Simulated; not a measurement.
## Geometry relaxation, with input and output: SiO$_{2}$ (part 1 of 2)

System: SiO$_{2}$ (6 atoms in the cell).
Method: DFT, r2SCAN+rVV10, plane waves, PAW, no spin polarisation.

The structure was built on a prototype by a generator. The geometry comes from this level: PBEsol. Figures and captions count atoms from 1; the log counts them from 0 in places.

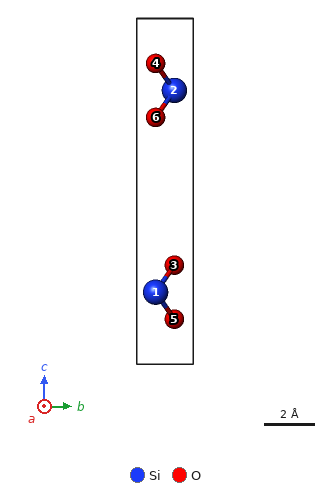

*The structure as given in the input (ball-and-stick view of the cell of the calculation, along the a axis; atoms are numbered from 1 in the order of the input). An atom can appear more than once, as a periodic image.*

**Summary**

```tsv
quantity	value
outcome	converged
space group (tolerance 0.01 Å)	P-3m1 (164) → P6₃/mmc (194)
electrons treated	32
free energy	−3551.1752 eV
Fermi energy	8.492 eV
pressure	0.04 GPa
final volume	56.81 Å³
largest force (length of the vector) at the end	0.005 eV/Å
final cell	a = 2.597 Å, b = 2.597 Å, c = 9.728 Å, α = 90.00°, β = 90.00°, γ = 120.00°
hardware	2 threads of Intel Xeon @ 2.50GHz (Skylake/Cascade Lake), 32 GiB of memory available, shared host
wall time	2.2 min (CPU time 4.4 min)
peak memory	0.79 GiB
```

**Input file**
```yaml
crystal:
  lattice:
    - [2.6033112849, 0.0, 0.0]
    - [-1.3016556424, 2.2545337067, 0.0]
    - [0.0, 0.0, 13.8494555172]
  atoms:
    - { symbol: Si, position: [0.6666666667, 0.3333333333, 0.2081964242] }
    - { symbol: Si, position: [0.3333333333, 0.6666666667, 0.7918035758] }
    - { symbol: O, position: [0.3333333333, 0.6666666667, 0.2862941694] }
    - { symbol: O, position: [0.6666666667, 0.3333333333, 0.8699008176] }
    - { symbol: O, position: [0.3333333333, 0.6666666667, 0.1300991824] }
    - { symbol: O, position: [0.6666666667, 0.3333333333, 0.7137058306] }
kpoints:
  mp_grid: { grid: [12, 12, 2] }
hamiltonian:
  xc: r2scan
  dispersion: rvv10
scf:
  occupations: { method: fermi_dirac, width: 0.03 }
relax:
  f_tol: 0.01
  cell: {}
  max_steps: 120
```

Run as:
```bash
dft run input.yaml --threads 2 --pin off --max-ram 2211MiB --backend cpu --events-out ev --progress --plain --runs-dir out
```

**The program's output**
```
Engine: dft, x86_64-unknown-linux-gnu
Pseudopotentials: kind: paw
Pseudopotential: Si, paw, valence charge 4, recommended cutoff 500 eV (meta_gga), Si.paw
Pseudopotential: O, paw, valence charge 6, recommended cutoff 500 eV (meta_gga), O.paw
Functional definition: r2SCAN+rVV10
  parameter k0 = 0.174
  parameter k1 = 0.065
  parameter a1 = 4.9479
  exchange = r2scan_x(k0 = k0, k1 = k1, a1 = a1)
  correlation = r2scan_c + rvv10(11.95, 0.0093)
Crystal: 6 atoms, lattice volume = 81.286 Å³
Basis set: ecut = 500 eV, 2091 PW (Γ), exchange–correlation on 96×96×480 points (64 copies of the dense FFT grid, shifted against one another)
Bands: 22, of which v1, the nominal top of the filled ones, is band 16 counted from 1 (15 counted from 0)
Symmetry: 12 space group operations
Space group: P-3m1 (ITA 164), of the structure as read, at distance tolerance 4.3e-5 Å
k-points: 38 of 288
Non-local potential: Si, projectors of the file, l = 0: 2, l = 1: 2, l = 2: 2
Non-local potential: O, projectors of the file, l = 0: 2, l = 1: 2, l = 2: 1
PAW form: soft (Blöchl's): semilocal exchange-correlation on the pseudo side does not see the compensation charge
rVV10 density: all electrons in the spheres
PAW frozen core: Si, regenerated for the run's functional (the file was generated under x = pbe(κ = 0.804, μ = 0.2195149727645171), c = pbe(β = 0.06672455060314922))
PAW frozen core: O, regenerated for the run's functional (the file was generated under x = pbe(κ = 0.804, μ = 0.2195149727645171), c = pbe(β = 0.06672455060314922))
PAW one-centre angular grid: Si, 302 points (default); XC on 160 Gauss nodes
PAW one-centre angular grid: O, 302 points (default); XC on 160 Gauss nodes
Initial density: superposition of atomic densities (neutral atoms: chi_scale 0, normalization atom), corrected by the library's trained network
Initial wavefunctions: pseudopotential atomic-orbital guess
Functional: x = r2scan, c = r2scan + rvv10(b = 11.95, C = 0.0093); τ floored in thin density (d = 2e-4 eV/Å³)
SCF iter   1: F=—  HF=-3550.779179 eV  |F-HF|=—  |Δ(HF+E_count)|=         —  Δρ=1.15e-2  dr2=9.48e-2  dr2_τ=4.13e-1  ethr=1.77e-3  ⟨swp⟩=9.0  Hψ=6078  notcnv=0
preconditioner: auto → none  [insulator: Δε(μ)=4.159 eV  Ē_g=16.938 eV  σ=0.030 eV  W_gap=1.00  n_scr=10 (ndim 8)  ℏωp=23.3 eV  f_vac=0.336  D(μ)=0.00/eV (n_scr^D=0)  ε∞_Penn≈2.9]
SCF iter   2: F=—  HF=-3551.009400 eV  |F-HF|=—  |Δ(HF+E_count)|=   2.30e-1  Δρ=7.20e-3  dr2=1.87e-2  dr2_τ=2.17e-3  ethr=2.96e-4  ⟨swp⟩=3.0  Hψ=2058  notcnv=0  defer=73
SCF iter   3: F=—  HF=-3551.012866 eV  |F-HF|=—  |Δ(HF+E_count)|=   3.47e-3  Δρ=4.05e-3  dr2=1.63e-2  dr2_τ=1.11e-3  ethr=5.85e-5  ⟨swp⟩=4.2  Hψ=2042  notcnv=0  defer=35
automatic band count: iteration 3 solves 21 bands in place of 22: the levels show a gap, and the empty bands left out lie too high to hold charge; the band table lists the bands solved (type scf.n_extra_bands for more)
SCF iter   4: F=—  HF=-3551.012230 eV  |F-HF|=—  |Δ(HF+E_count)|=   6.36e-4  Δρ=2.20e-3  dr2=5.57e-3  dr2_τ=4.27e-4  ethr=5.10e-5  ⟨swp⟩=4.1  Hψ=1698  notcnv=0  defer=35
SCF iter   5: F=—  HF=-3551.011947 eV  |F-HF|=—  |Δ(HF+E_count)|=   2.83e-4  Δρ=6.14e-4  dr2=2.17e-4  dr2_τ=1.83e-5  ethr=1.74e-5  ⟨swp⟩=2.9  Hψ=1187  notcnv=0  defer=35
SCF iter   6: F=—  HF=-3551.012112 eV  |F-HF|=—  |Δ(HF+E_count)|=   1.64e-4  Δρ=2.16e-4  dr2=1.35e-5  dr2_τ=1.23e-6  ethr=6.79e-7  ⟨swp⟩=3.2  Hψ=1733  notcnv=0  defer=35
SCF iter   7: F=—  HF=-3551.012154 eV  |F-HF|=—  |Δ(HF+E_count)|=   4.22e-5  Δρ=3.92e-5  dr2=1.00e-6  dr2_τ=8.23e-8  ethr=4.21e-8  ⟨swp⟩=2.8  Hψ=1700  notcnv=0  defer=35
SCF iter   8: F=-3551.012154 eV  HF=-3551.012154 eV  |F-HF|=3.90e-8  |Δ(HF+E_count)|=   1.64e-7  Δρ=5.76e-6  dr2=1.39e-8  dr2_τ=6.92e-10  ethr=3.13e-10  ⟨swp⟩=4.6  Hψ=4362  notcnv=0
SCF 1 converged in 8 iterations: F = -3551.012154 eV  dr2 = 1.39e-8
  greatest PAW one-centre occupation: 0.879 electrons in one spin orbital (limit 2), on the O atom at site 5 (counted from 0), in its partial waves of l = 0
relax step   1: F+E_penalty+E_count = -3551.01215402 eV  Δ(F+E_penalty+E_count) = +0.000e0 eV  max|allowed force component| = 5.068e-1 eV/Å  Δτ_max = 0.0000 Å  P = -2.518 GPa  Ω = 81.286 Å³  (8 SCF iters, dr2 threshold 1.00e-7 eV, accepted)
Crystal: 6 atoms, lattice volume = 79.929 Å³
Basis set: ecut = 500 eV, 2017 PW (Γ), exchange–correlation on 96×96×480 points (64 copies of the dense FFT grid, shifted against one another)
rVV10 density: all electrons in the spheres
Initial density: handed on by an earlier stage of this run
Initial wavefunctions: those handed on with the density
iter 1 solved again at ethr=9.48e-4 eV; its pass at ethr=3.10e-3 eV (dr2=3.03e-1 eV) is discarded
SCF iter   1: F=—  HF=-3550.975779 eV  |F-HF|=—  |Δ(HF+E_count)|=         —  Δρ=3.27e-2  dr2=3.02e-1  dr2_τ=3.48e0  ethr=9.48e-4  ⟨swp⟩=1.1  Hψ=6108  notcnv=0
automatic band count: iteration 1 solves 20 bands in place of 22: the levels show a gap, and the empty bands left out lie too high to hold charge; the band table lists the bands solved (type scf.n_extra_bands for more)
preconditioner: auto → none  [insulator: Δε(μ)=3.982 eV  Ē_g=15.292 eV  σ=0.030 eV  W_gap=1.00  n_scr=10 (ndim 8)  ℏωp=23.5 eV  f_vac=0.321  D(μ)=0.00/eV (n_scr^D=0)  ε∞_Penn≈3.4]
SCF iter   2: F=—  HF=-3551.022811 eV  |F-HF|=—  |Δ(HF+E_count)|=   4.70e-2  Δρ=1.67e-2  dr2=6.32e-2  dr2_τ=9.84e-3  ethr=9.43e-4  ⟨swp⟩=3.2  Hψ=1677  notcnv=0
SCF iter   3: F=—  HF=-3551.045186 eV  |F-HF|=—  |Δ(HF+E_count)|=   2.24e-2  Δρ=6.43e-3  dr2=1.81e-2  dr2_τ=2.74e-3  ethr=1.98e-4  ⟨swp⟩=3.2  Hψ=1552  notcnv=0
SCF iter   4: F=—  HF=-3551.043617 eV  |F-HF|=—  |Δ(HF+E_count)|=   1.57e-3  Δρ=1.40e-3  dr2=8.94e-4  dr2_τ=9.83e-5  ethr=5.65e-5  ⟨swp⟩=3.3  Hψ=1769  notcnv=0
SCF iter   5: F=—  HF=-3551.043573 eV  |F-HF|=—  |Δ(HF+E_count)|=   4.41e-5  Δρ=6.48e-4  dr2=2.95e-4  dr2_τ=2.08e-5  ethr=2.79e-6  ⟨swp⟩=3.2  Hψ=1809  notcnv=0
SCF iter   6: F=—  HF=-3551.043570 eV  |F-HF|=—  |Δ(HF+E_count)|=   2.63e-6  Δρ=4.23e-4  dr2=2.24e-4  dr2_τ=1.69e-5  ethr=9.22e-7  ⟨swp⟩=2.8  Hψ=1547  notcnv=0
SCF iter   7: F=—  HF=-3551.043542 eV  |F-HF|=—  |Δ(HF+E_count)|=   2.85e-5  Δρ=2.24e-4  dr2=6.04e-5  dr2_τ=9.80e-7  ethr=6.99e-7  ⟨swp⟩=1.0  Hψ=760  notcnv=0
SCF iter   8: F=—  HF=-3551.043535 eV  |F-HF|=—  |Δ(HF+E_count)|=   7.40e-6  Δρ=3.79e-5  dr2=1.16e-6  dr2_τ=7.00e-8  ethr=1.89e-7  ⟨swp⟩=2.1  Hψ=966  notcnv=0
SCF iter   9: F=-3551.043535 eV  HF=-3551.043535 eV  |F-HF|=6.28e-9  |Δ(HF+E_count)|=   1.85e-7  Δρ=8.85e-6  dr2=3.71e-8  dr2_τ=3.00e-9  ethr=1.87e-9  ⟨swp⟩=6.0  Hψ=3606  notcnv=0
SCF 2 converged in 9 iterations: F = -3551.043535 eV  dr2 = 3.71e-8
[... from here on the iterations of each SCF are left out, up to the last one ...]
relax step   2: F+E_penalty+E_count = -3551.04353471 eV  Δ(F+E_penalty+E_count) = -3.138e-2 eV  max|allowed force component| = 4.447e-2 eV/Å  Δτ_max = 0.1582 Å  P = -1.763 GPa  Ω = 79.929 Å³  energy of the carried Pulay correction = +5.092e-4 eV  (9 SCF iters, dr2 threshold 6.00e-7 eV, accepted)
Crystal: 6 atoms, lattice volume = 76.411 Å³
Basis set: ecut = 500 eV, 1967 PW (Γ), exchange–correlation on 96×96×480 points (64 copies of the dense FFT grid, shifted against one another)
rVV10 density: all electrons in the spheres
automatic band count: iteration 1 solves 20 bands in place of 22: the levels show a gap, and the empty bands left out lie too high to hold charge; the band table lists the bands solved (type scf.n_extra_bands for more)
preconditioner: auto → none  [insulator: Δε(μ)=4.083 eV  Ē_g=15.458 eV  σ=0.030 eV  W_gap=1.00  n_scr=8 (ndim 8)  ℏωp=24.0 eV  f_vac=0.286  D(μ)=0.00/eV (n_scr^D=0)  ε∞_Penn≈3.4]
SCF 3 converged in 8 iterations: F = -3551.071354 eV  dr2 = 1.48e-7
relax step   3: F+E_penalty+E_count = -3551.07135350 eV  Δ(F+E_penalty+E_count) = -2.782e-2 eV  max|allowed force component| = 1.169e-1 eV/Å  Δτ_max = 0.1950 Å  P = +0.170 GPa  Ω = 76.411 Å³  energy of the carried Pulay correction = +1.870e-3 eV  (8 SCF iters, dr2 threshold 6.00e-7 eV, accepted)
Crystal: 6 atoms, lattice volume = 75.594 Å³
Basis set: ecut = 500 eV, 1943 PW (Γ), exchange–correlation on 96×96×480 points (64 copies of the dense FFT grid, shifted against one another)
rVV10 density: all electrons in the spheres
automatic band count: iteration 1 solves 20 bands in place of 22: the levels show a gap, and the empty bands left out lie too high to hold charge; the band table lists the bands solved (type scf.n_extra_bands for more)
preconditioner: auto → none  [insulator: Δε(μ)=4.189 eV  Ē_g=15.457 eV  σ=0.030 eV  W_gap=1.00  n_scr=8 (ndim 8)  ℏωp=24.2 eV  f_vac=0.282  D(μ)=0.00/eV (n_scr^D=0)  ε∞_Penn≈3.4]
SCF 4 converged in 7 iterations: F = -3551.071881 eV  dr2 = 1.11e-7
relax step   4: F+E_penalty+E_count = -3551.07188072 eV  Δ(F+E_penalty+E_count) = -5.272e-4 eV  max|allowed force component| = 2.130e-2 eV/Å  Δτ_max = 0.0574 Å  P = +0.578 GPa  Ω = 75.594 Å³  energy of the carried Pulay correction = +2.194e-3 eV  (7 SCF iters, dr2 threshold 6.00e-7 eV, accepted)
Crystal: 6 atoms, lattice volume = 73.603 Å³
Basis set: ecut = 500 eV, 1881 PW (Γ), exchange–correlation on 96×96×480 points (64 copies of the dense FFT grid, shifted against one another)
rVV10 density: all electrons in the spheres
automatic band count: iteration 1 solves 20 bands in place of 22: the levels show a gap, and the empty bands left out lie too high to hold charge; the band table lists the bands solved (type scf.n_extra_bands for more)
preconditioner: auto → none  [insulator: Δε(μ)=4.170 eV  Ē_g=15.434 eV  σ=0.030 eV  W_gap=1.00  n_scr=8 (ndim 8)  ℏωp=24.5 eV  f_vac=0.262  D(μ)=0.00/eV (n_scr^D=0)  ε∞_Penn≈3.5]
SCF 5 converged in 7 iterations: F = -3551.077867 eV  dr2 = 2.46e-7
relax step   5: F+E_penalty+E_count = -3551.07786705 eV  Δ(F+E_penalty+E_count) = -5.986e-3 eV  max|allowed force component| = 7.150e-3 eV/Å  Δτ_max = 0.0804 Å  P = -0.077 GPa  Ω = 73.603 Å³  energy of the carried Pulay correction = +3.000e-3 eV  (7 SCF iters, dr2 threshold 6.00e-7 eV, accepted)
Crystal: 6 atoms, lattice volume = 69.764 Å³
Basis set: ecut = 500 eV, 1771 PW (Γ), exchange–correlation on 96×96×480 points (64 copies of the dense FFT grid, shifted against one another)
rVV10 density: all electrons in the spheres
automatic band count: iteration 1 solves 20 bands in place of 22: the levels show a gap, and the empty bands left out lie too high to hold charge; the band table lists the bands solved (type scf.n_extra_bands for more)
preconditioner: auto → none  [insulator: Δε(μ)=4.131 eV  Ē_g=15.471 eV  σ=0.030 eV  W_gap=1.00  n_scr=8 (ndim 8)  ℏωp=25.1 eV  f_vac=0.225  D(μ)=0.00/eV (n_scr^D=0)  ε∞_Penn≈3.6]
SCF 6 converged in 8 iterations: F = -3551.084839 eV  dr2 = 4.44e-8
relax step   6: F+E_penalty+E_count = -3551.08483925 eV  Δ(F+E_penalty+E_count) = -6.972e-3 eV  max|allowed force component| = 2.315e-1 eV/Å  Δτ_max = 0.1756 Å  P = +0.346 GPa  Ω = 69.764 Å³  energy of the carried Pulay correction = +4.614e-3 eV  (8 SCF iters, dr2 threshold 8.85e-8 eV, accepted)
Crystal: 6 atoms, lattice volume = 67.387 Å³
Basis set: ecut = 500 eV, 1757 PW (Γ), exchange–correlation on 96×96×480 points (64 copies of the dense FFT grid, shifted against one another)
rVV10 density: all electrons in the spheres
automatic band count: iteration 1 solves 20 bands in place of 22: the levels show a gap, and the empty bands left out lie too high to hold charge; the band table lists the bands solved (type scf.n_extra_bands for more)
preconditioner: auto → none  [insulator: Δε(μ)=4.008 eV  Ē_g=15.446 eV  σ=0.030 eV  W_gap=1.00  n_scr=8 (ndim 8)  ℏωp=25.6 eV  f_vac=0.201  D(μ)=0.00/eV (n_scr^D=0)  ε∞_Penn≈3.7]
SCF 7 converged in 8 iterations: F = -3551.092425 eV  dr2 = 1.24e-7
relax step   7: F+E_penalty+E_count = -3551.09242490 eV  Δ(F+E_penalty+E_count) = -7.586e-3 eV  max|allowed force component| = 3.795e-1 eV/Å  Δτ_max = 0.1948 Å  P = +0.156 GPa  Ω = 67.387 Å³  energy of the carried Pulay correction = +5.655e-3 eV  (8 SCF iters, dr2 threshold 6.00e-7 eV, accepted)
Crystal: 6 atoms, lattice volume = 64.250 Å³
Basis set: ecut = 500 eV, 1649 PW (Γ), exchange–correlation on 96×96×480 points (64 copies of the dense FFT grid, shifted against one another)
rVV10 density: all electrons in the spheres
automatic band count: iteration 1 solves 20 bands in place of 22: the levels show a gap, and the empty bands left out lie too high to hold charge; the band table lists the bands solved (type scf.n_extra_bands for more)
preconditioner: auto → none  [insulator: Δε(μ)=4.039 eV  Ē_g=15.496 eV  σ=0.030 eV  W_gap=1.00  n_scr=8 (ndim 8)  ℏωp=26.2 eV  f_vac=0.163  D(μ)=0.00/eV (n_scr^D=0)  ε∞_Penn≈3.9]
SCF 8 converged in 8 iterations: F = -3551.112092 eV  dr2 = 3.61e-8
relax step   8: F+E_penalty+E_count = -3551.11209249 eV  Δ(F+E_penalty+E_count) = -1.967e-2 eV  max|allowed force component| = 3.521e-1 eV/Å  Δτ_max = 0.1935 Å  P = +0.308 GPa  Ω = 64.250 Å³  energy of the carried Pulay correction = +7.081e-3 eV  (8 SCF iters, dr2 threshold 6.00e-7 eV, accepted)
Crystal: 6 atoms, lattice volume = 61.927 Å³
Basis set: ecut = 500 eV, 1587 PW (Γ), exchange–correlation on 96×96×480 points (64 copies of the dense FFT grid, shifted against one another)
rVV10 density: all electrons in the spheres
automatic band count: iteration 1 solves 20 bands in place of 22: the levels show a gap, and the empty bands left out lie too high to hold charge; the band table lists the bands solved (type scf.n_extra_bands for more)
preconditioner: auto → none  [insulator: Δε(μ)=4.027 eV  Ē_g=15.434 eV  σ=0.030 eV  W_gap=1.00  n_scr=8 (ndim 8)  ℏωp=26.7 eV  f_vac=0.140  D(μ)=0.00/eV (n_scr^D=0)  ε∞_Penn≈4.0]
SCF 9 converged in 8 iterations: F = -3551.138751 eV  dr2 = 7.49e-8
relax step   9: F+E_penalty+E_count = -3551.13875139 eV  Δ(F+E_penalty+E_count) = -2.666e-2 eV  max|allowed force component| = 2.434e-2 eV/Å  Δτ_max = 0.1956 Å  P = -0.763 GPa  Ω = 61.927 Å³  energy of the carried Pulay correction = +8.178e-3 eV  (8 SCF iters, dr2 threshold 6.00e-7 eV, accepted)
Crystal: 6 atoms, lattice volume = 57.728 Å³
Basis set: ecut = 500 eV, 1465 PW (Γ), exchange–correlation on 96×96×480 points (64 copies of the dense FFT grid, shifted against one another)
rVV10 density: all electrons in the spheres
automatic band count: iteration 1 solves 20 bands in place of 22: the levels show a gap, and the empty bands left out lie too high to hold charge; the band table lists the bands solved (type scf.n_extra_bands for more)
preconditioner: auto → none  [insulator: Δε(μ)=4.008 eV  Ē_g=15.736 eV  σ=0.030 eV  W_gap=1.00  n_scr=6 (ndim 8)  ℏωp=27.6 eV  f_vac=0.082  D(μ)=0.00/eV (n_scr^D=0)  ε∞_Penn≈4.1]
SCF 10 converged in 8 iterations: F = -3551.142834 eV  dr2 = 1.42e-8
relax step  10: F+E_penalty+E_count = -3551.14283401 eV  Δ(F+E_penalty+E_count) = -4.083e-3 eV  max|allowed force component| = 8.234e-1 eV/Å  Δτ_max = 0.1649 Å  P = +3.336 GPa  Ω = 57.728 Å³  energy of the carried Pulay correction = +1.025e-2 eV  (8 SCF iters, dr2 threshold 6.00e-7 eV, accepted)
Crystal: 6 atoms, lattice volume = 57.280 Å³
Basis set: ecut = 500 eV, 1463 PW (Γ), exchange–correlation on 96×96×480 points (64 copies of the dense FFT grid, shifted against one another)
rVV10 density: all electrons in the spheres
automatic band count: iteration 1 solves 20 bands in place of 22: the levels show a gap, and the empty bands left out lie too high to hold charge; the band table lists the bands solved (type scf.n_extra_bands for more)
preconditioner: auto → none  [insulator: Δε(μ)=3.877 eV  Ē_g=15.460 eV  σ=0.030 eV  W_gap=1.00  n_scr=6 (ndim 8)  ℏωp=27.8 eV  f_vac=0.068  D(μ)=0.00/eV (n_scr^D=0)  ε∞_Penn≈4.2]
SCF 11 converged in 8 iterations: F = -3551.183953 eV  dr2 = 4.93e-7
relax step  11: F+E_penalty+E_count = -3551.18395257 eV  Δ(F+E_penalty+E_count) = -4.112e-2 eV  max|allowed force component| = 1.297e-1 eV/Å  Δτ_max = 0.1949 Å  P = +0.108 GPa  Ω = 57.280 Å³  energy of the carried Pulay correction = +1.048e-2 eV  (8 SCF iters, dr2 threshold 6.00e-7 eV, accepted)
Crystal: 6 atoms, lattice volume = 54.526 Å³
Basis set: ecut = 500 eV, 1415 PW (Γ), exchange–correlation on 96×96×480 points (64 copies of the dense FFT grid, shifted against one another)
rVV10 density: all electrons in the spheres
automatic band count: iteration 1 solves 20 bands in place of 22: the levels show a gap, and the empty bands left out lie too high to hold charge; the band table lists the bands solved (type scf.n_extra_bands for more)
preconditioner: auto → none  [insulator: Δε(μ)=3.862 eV  Ē_g=15.664 eV  σ=0.030 eV  W_gap=1.00  n_scr=6 (ndim 8)  ℏωp=28.4 eV  f_vac=0.036  D(μ)=0.00/eV (n_scr^D=0)  ε∞_Penn≈4.3]
SCF 12 converged in 8 iterations: F = -3551.136268 eV  dr2 = 4.72e-8
relax step  12: F+E_penalty+E_count = -3551.13626838 eV  Δ(F+E_penalty+E_count) = +4.768e-2 eV  max|allowed force component| = 5.593e-1 eV/Å  Δτ_max = 0.1973 Å  P = +3.179 GPa  Ω = 54.526 Å³  energy of the carried Pulay correction = +1.192e-2 eV  (8 SCF iters, dr2 threshold 6.00e-7 eV, rejected (line search))
Crystal: 6 atoms, lattice volume = 58.162 Å³
Basis set: ecut = 500 eV, 1475 PW (Γ), exchange–correlation on 96×96×480 points (64 copies of the dense FFT grid, shifted against one another)
rVV10 density: all electrons in the spheres
automatic band count: iteration 1 solves 19 bands in place of 22: the levels show a gap, and the empty bands left out lie too high to hold charge; the band table lists the bands solved (type scf.n_extra_bands for more)
preconditioner: auto → none  [insulator: Δε(μ)=3.658 eV  Ē_g=14.532 eV  σ=0.030 eV  W_gap=1.00  n_scr=6 (ndim 8)  ℏωp=27.5 eV  f_vac=0.099  D(μ)=0.00/eV (n_scr^D=0)  ε∞_Penn≈4.6]
SCF 13 converged in 10 iterations: F = -3551.159019 eV  dr2 = 4.26e-11
relax step  13: F+E_penalty+E_count = -3551.15901943 eV  Δ(F+E_penalty+E_count) = +2.493e-2 eV  max|allowed force component| = 5.874e-1 eV/Å  Δτ_max = 0.0956 Å  P = -4.575 GPa  Ω = 58.162 Å³  energy of the carried Pulay correction = +1.003e-2 eV  (10 SCF iters, rejected (line search))
Crystal: 6 atoms, lattice volume = 56.762 Å³
rVV10 density: all electrons in the spheres
automatic band count: iteration 1 solves 20 bands in place of 22: the levels show a gap, and the empty bands left out lie too high to hold charge; the band table lists the bands solved (type scf.n_extra_bands for more)
preconditioner: auto → none  [insulator: Δε(μ)=3.913 eV  Ē_g=15.485 eV  σ=0.030 eV  W_gap=1.00  n_scr=6 (ndim 8)  ℏωp=27.9 eV  f_vac=0.054  D(μ)=0.00/eV (n_scr^D=0)  ε∞_Penn≈4.2]
SCF 14 converged in 11 iterations: F = -3551.185266 eV  dr2 = 2.88e-12
```
